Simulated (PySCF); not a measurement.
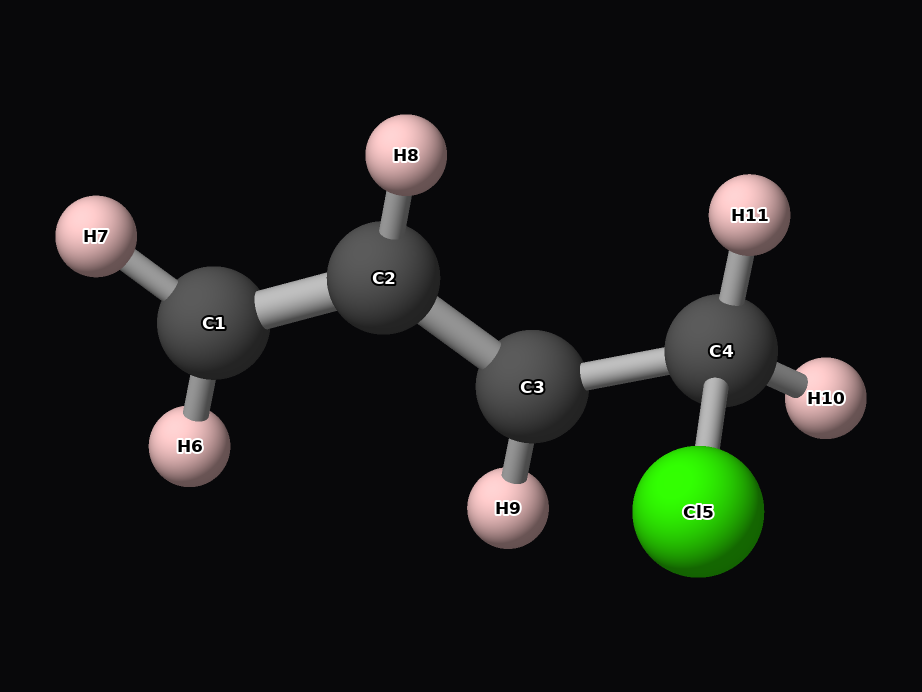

The thickness of each stick grows with its Mayer bond order. The species has charge +1 and is a spin singlet. Computed geometry: PBE0-D3(BJ)/def2-SVP optimisation. No frequency run is at hand to confirm it as a minimum. Level of theory: PBE0/STO-3G (PySCF 2.14.0).

> Which bond has the highest Mayer bond order?

C1–C2, 1.62, at a length of 1.363 Å.

List the Mayer bond orders of C1–C2, C1–H6, C1–H7, C2–C3, C2–H8, C3–C4, C3–H9, C4–Cl5, C4–H10, C4–H11.

| bond | Mayer order | length (Å) |
| --- | --- | --- |
| C1–C2 | 1.62 | 1.363 |
| C1–H6 | 0.95 | 1.096 |
| C1–H7 | 0.95 | 1.095 |
| C2–C3 | 1.34 | 1.406 |
| C2–H8 | 0.94 | 1.095 |
| C3–C4 | 1.05 | 1.467 |
| C3–H9 | 0.93 | 1.098 |
| C4–Cl5 | 0.90 | 1.803 |
| C4–H10 | 0.94 | 1.097 |
| C4–H11 | 0.94 | 1.096 |

Timing: the PBE0/STO-3G NMR shielding run behind this (11 atoms in its input) took 3.8 s on one thread (processor not recorded).
